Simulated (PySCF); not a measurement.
```yaml
atoms:
  - { symbol: N, position_ang: [-0.4832, 0.8897, 2.8659] }
  - { symbol: C, position_ang: [-0.4496, 1.0650, 1.7375] }
  - { symbol: C, position_ang: [-0.4091, 1.2271, 0.2961] }
  - { symbol: F, position_ang: [-1.5127, 1.9509, -0.1198] }
  - { symbol: C, position_ang: [-0.4101, -0.1440, -0.3294] }
  - { symbol: Si, position_ang: [-2.1313, -0.7605, -0.8390] }
  - { symbol: C, position_ang: [0.7250, -0.8298, -0.4517] }
  - { symbol: Si, position_ang: [2.4557, -0.2722, 0.0559] }
  - { symbol: H, position_ang: [0.4770, 1.8180, 0.0225] }
  - { symbol: H, position_ang: [-1.9748, -2.1682, -1.2054] }
  - { symbol: H, position_ang: [-2.5860, 0.0368, -1.9765] }
  - { symbol: H, position_ang: [-3.0218, -0.6034, 0.3088] }
  - { symbol: H, position_ang: [0.6429, -1.8180, -0.8871] }
  - { symbol: H, position_ang: [2.4753, 0.0602, 1.4808] }
  - { symbol: H, position_ang: [2.8111, 0.9173, -0.7282] }
  - { symbol: H, position_ang: [3.3839, -1.3600, -0.2419] }
```

Geometry: GFN2-xTB.

Method: CAM-B3LYP/def2-SVPD, SCF density, gas phase (PySCF).

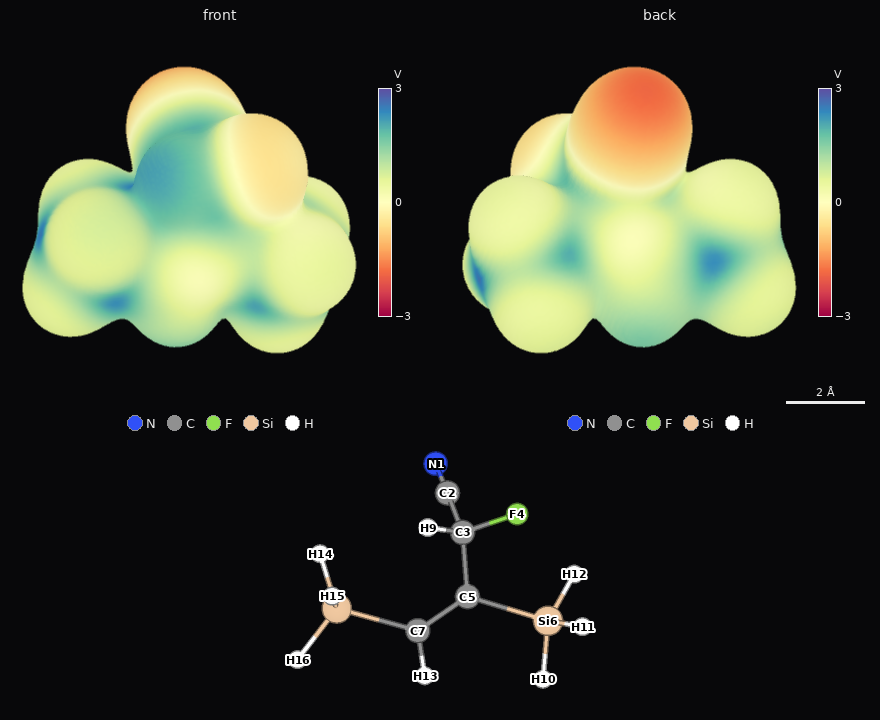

C$_{4}$H$_{8}$FNSi$_{2}$ (SMILES N#C[C@H](F)/C([SiH3])=C\[SiH3]). The electrostatic potential painted on the density surface at 0.004 e/bohr³, seen from the front and from behind; red is negative and blue positive. The bare structure is drawn below in the same view.

Which sites attract a positive test charge, and which a negative one?

A positive charge is drawn to the negative regions and a negative charge to the positive ones. The most negative region (about −1.8 V) lies over N1, the most positive (about +2.4 V) over Si6 and Si8. N1 is a likely acceptor of a hydrogen bond.

The TDDFT CAM-B3LYP/def2-SVPD run behind this (16 atoms in its input) took 2.2 min (wall time) on one thread of Arm Neoverse N1, with a peak memory of 1 GiB. The host was shared with other jobs, which can slow a run.
